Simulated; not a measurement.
# ZrNbN2: one candidate of a structure search

Where does this trial cell of ZrNbN2 go when cell and atoms are let free?

Method: DFT PBE, scalar-relativistic, plane waves, PAW.

1 further run of the same task is left out (set aside as unsound or not needed).

## 1. Starting point

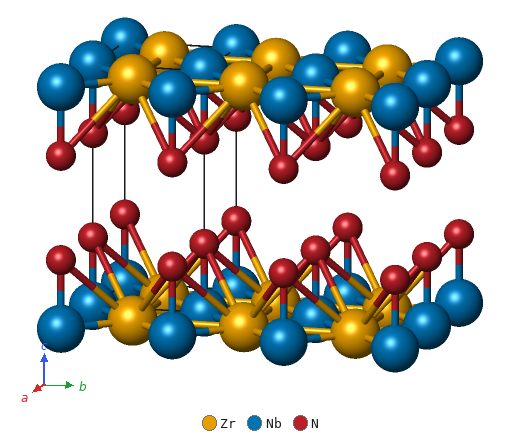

Start, viewed slightly off an axis; zirconium amber, niobium blue, nitrogen red. 2×3×1 cells are drawn. Atoms on the faces are drawn again on the opposite ones.

Coordinates:

```xyz
4
Lattice="3.1188 0.0000 0.0000 0.0000 3.1188 0.0000 0.0000 0.0000 6.6412" Properties=species:S:1:pos:R:3 pbc="T T T"
Zr    1.5594    1.5594    0.0000
Nb    0.0000    0.0000    0.0000
N     0.0000    0.0000    1.8859
N     0.0000    0.0000    4.7553
```

A structure generator made this guess: random cell by space group and Wyckoff sites (P4/mmm, No. 123). Its size is a rough estimate.

## 2. A first look at the guess

input.yaml

```yaml
crystal:
  lattice:
    - [3.11880175, 0.0, 0.0]
    - [0.0, 3.11880175, 0.0]
    - [0.0, 0.0, 6.6412236]
  atoms:
    - { symbol: Zr, position: [0.5, 0.5, 0.0] }
    - { symbol: Nb, position: [0.0, 0.0, 0.0] }
    - { symbol: "N", position: [0.0, 0.0, 0.2839712] }
    - { symbol: "N", position: [0.0, 0.0, 0.7160288] }
basis:
  ecutwfc: 420
kpoints:
  mp_grid: { grid: [6, 6, 4] }
hamiltonian:
  xc: pbe
scf:
  occupations: { method: gaussian, width: 0.1 }
  lower_state_search: "off"
output:
  forces: true
  stress: true
  eigenvalues: true
```

Started as:

```
$ dft run input.yaml --threads 1 --pin off --max-ram 2560MiB --backend cpu --events-out ev --progress --plain --runs-dir out
```

Standard output, cut to the lines that bear on the results:

```text
Warning: RAYON_NUM_THREADS=1 ignored (pool sized by the plan → 1); use --threads N
[...]
Pseudopotentials: kind: paw
Pseudopotential: Zr, paw, valence charge 12, recommended cutoff 420 eV (normal), Zr.paw
Pseudopotential: Nb, paw, valence charge 13, recommended cutoff 420 eV (normal), Nb.paw
Pseudopotential: N, paw, valence charge 5, recommended cutoff 420 eV (normal), N.paw
Functional definition: PBE
[...]
Crystal: 4 atoms, lattice volume = 64.599 Å³
Basis set: ecut = 420 eV, 1295 PW (Γ), exchange–correlation on 48×48×90 points (8 copies of the dense FFT grid, shifted against one another)
Bands: 22, of which v1, the nominal top of the filled ones, is band 18 counted from 1 (17 counted from 0)
Symmetry: 16 space group operations
[...]
SCF converged after 8 iterations
Free energy (F): -9489.805203 eV
[...]
E sigma→0 (E₀):  -9489.793026 eV
Entropy (-TS):   -0.024355 eV (-6.089 meV/atom)
Fermi energy:    9.674652 eV
[...]
--- Forces (eV/Å), atoms counted from 1 ---
  atom   1  Zr     0.00000000    -0.00000000    -0.00000000
  atom   2  Nb     0.00000000     0.00000000     0.00000000
  atom   3  N      0.00000000     0.00000000     0.35397490
  atom   4  N     -0.00000000     0.00000000    -0.35397490
[...]
--- Stress (GPa, compression-positive) ---
       92.270875       0.000000      -0.000000
        0.000000      92.270875      -0.000000
       -0.000000      -0.000000      -3.414475
  P = ⅓ Tr σ = 60.3758 GPa (603.758 kbar)
--- Band table (eV; the first three rows and the last of 30) ---
[... band rows left out ...]
[...]
```

Wall time 2.1 s (1 thread of Intel Xeon Platinum 8375C at 2.90GHz (Ice Lake), shared host); peak memory 0.39 GiB.

From the probe: pressure 60.4 GPa, largest force 0.35 eV/Å, gap on this mesh none (metal). A guess like this is first relaxed loosely on the coarse mesh.

(Part 1 of 3 ends here.)
